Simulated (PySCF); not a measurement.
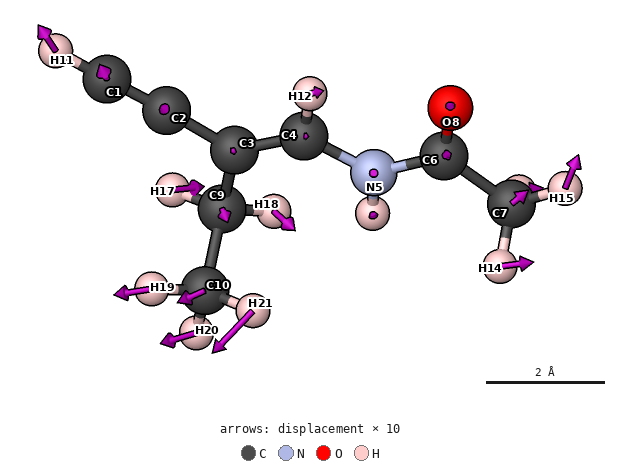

A relaxation of C8H11NO. The starting structure is drawn; purple arrows show the displacements, magnified 10 times. The two geometries are superimposed by the best rigid fit.

A ball-and-stick model, seen at a tilt.

The start comes from GFN2-xTB.

Method: PBE0-D3(BJ)/def2-SVP geometry optimisation, gas phase in PySCF. 

Q: Which element moves most?

A: Hydrogen: up to 0.10 Å, against 0.06 Å for carbon.

Q: What happened in the run?

A: An H atom moves most after the best rigid fit: 0.10 Å. Largest moves by element: H 0.10 Å, C 0.06 Å, O 0.02 Å, N 0.01 Å. Near-neighbour distances that change, for instance: C–H 1.049 → 1.074 Å, C–N 1.368 → 1.383 Å, C–C 1.201 → 1.215 Å, C–C 1.340 → 1.354 Å. Bond angles that change, for instance: H–C–H 107.5° → 105.3°, C–C–C 110.8° → 112.9°. Over 6 geometry steps the energy falls by 1.73 kcal/mol. The run took roughly 2.2 core-minutes on a shared host.
